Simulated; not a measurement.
SiH$_{2}$SClO (charge −1): single-point calculation

The run: single-point calculation of SiH$_{2}$SClO, charge −1, SMILES O[Si]Cl.[SH-]. Method and program: B3LYP/6-31G*, RKS, dispersion D3(BJ)-ATM.

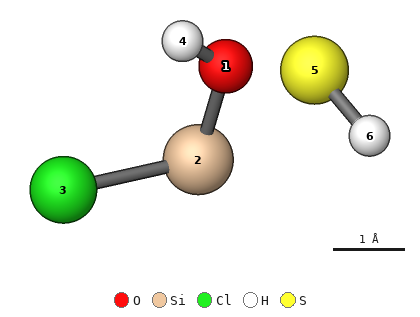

Fig. 1: The structure (ball-and-stick view, seen at a tilt; atoms are numbered from 1 in the order of the input).

**The input**
```yaml
basis:
  gaussian:
    orbitals: "6-31G*"
crystal:
  periodic: [false, false, false]
  atoms:
    - symbol: O
      position_ang: [-0.925680, 0.465220, -0.303620]
    - symbol: Si
      position_ang: [-0.448080, -0.774680, 0.652070]
    - symbol: Cl
      position_ang: [1.648420, -0.685980, 0.426480]
    - symbol: H
      position_ang: [-0.274680, 0.995420, -0.774930]
    - symbol: S
      position_ang: [-1.542560, 0.215940, -2.753990]
    - symbol: H
      position_ang: [-1.901690, -0.851590, -3.490900]
total_charge: -1
hamiltonian:
  xc: {name: B3LYP}
  dispersion: d3bjatm
```

Run on 1 thread of Intel Xeon @ 2.70GHz, 189 GiB of memory available, shared host.

Launch command:
```bash
dft run run.yaml --threads 1 --pin off --max-ram 2610MiB --events-out events.jsonl --progress --plain --runs-dir runs
```

**The program's output**
```
Functional definition: B3LYP
  name "B3LYP"
  parameter a0 = 0.2
  parameter ax = 0.72
  parameter ac = 0.81
  exchange = (1 - a0 - ax)*slater_x + ax*b88_x + a0*exact_x
  correlation = (1 - ac)*vwn_rpa_c + ac*lyp_c
685 factors; integrals over basis functions are off by at most 9.1e-4 eV
mean field evaluation 1: about -33314.4697 eV, gradient 3.0e1 eV
mean field evaluation 2: about -33290.3645 eV, gradient 7.1e1 eV
mean field evaluation 4: about -33316.5601 eV, gradient 5.3e0 eV
mean field evaluation 8: about -33316.8415 eV, gradient 5.8e-1 eV
mean field evaluation 16: about -33316.8428 eV, gradient 2.0e-4 eV
mean field -33316.84280084 eV, -1224.3713899638 hartree, gradient 6.0e-5 eV, S^2 0.000000; 0 other end points of the search recorded, 0 dependent functions left out
reference -33316.84304007 eV, -1224.3713987553 hartree; 29, 29 occupied and 47, 47 virtual orbitals, 685 factors
Total energy: -33317.12427501 eV, -1224.3817339487 hartree
```

**Key numbers**

| quantity | value |
| --- | --- |
| outcome | converged |
| total energy | −1224.381734 hartree |
| SCF energy | −1224.371399 hartree |
| dispersion energy | −0.010335 hartree |
| basis functions | 76 |
| SCF solution under orbital rotations | stable |
| wall time | 2.2 s |
| peak memory | 0.15 GiB |
